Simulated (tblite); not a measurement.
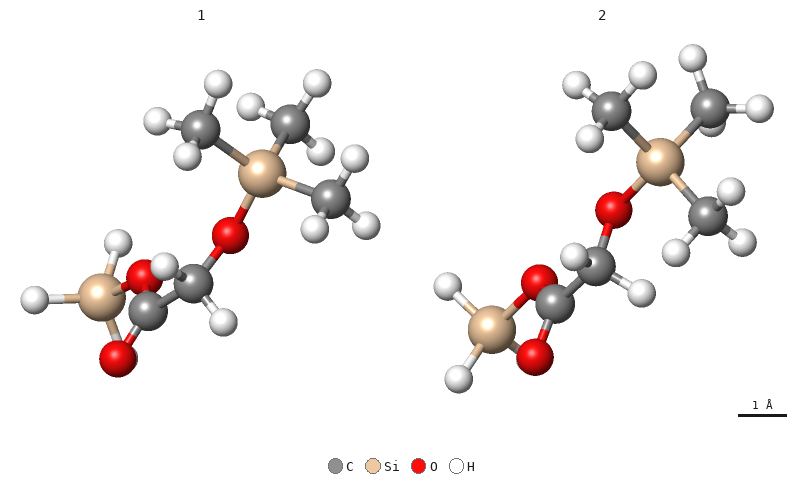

Two geometries of C₅H₁₄O₃Si₂, drawn at one scale. One is the start of a relaxation, the other its converged end. Style: ball-and-stick. Shown from a free direction.

All numbers below come from tblite, GFN2-xTB geometry optimisation, gas phase. 

### Which of the two is the end point?

Structure 1 is the relaxed one. After 177 geometry steps the energy has fallen by 1.155 eV. The largest moves after the best rigid fit, 1.78 Å, are those of H atoms. Largest moves by element: H 1.78 Å, Si 0.72 Å, O 0.71 Å, C 0.64 Å. Some distances before and after: O–Si 1.744 → 1.661 Å, O–Si 1.720 → 1.641 Å, C–O 1.384 → 1.312 Å, C–O 1.265 → 1.203 Å. Among the angles between lasting bonds that change: Si–O–C 113.4° → 129.1°, H–Si–H 104.8° → 114.2°, C–C–O 122.7° → 113.6°. Among other motions, groups turn about O–Si by about 45°, C–Si by about 40°, O–Si by about 35°. The run took 1.7 s on 1 thread of Arm Neoverse V2 (shared host).
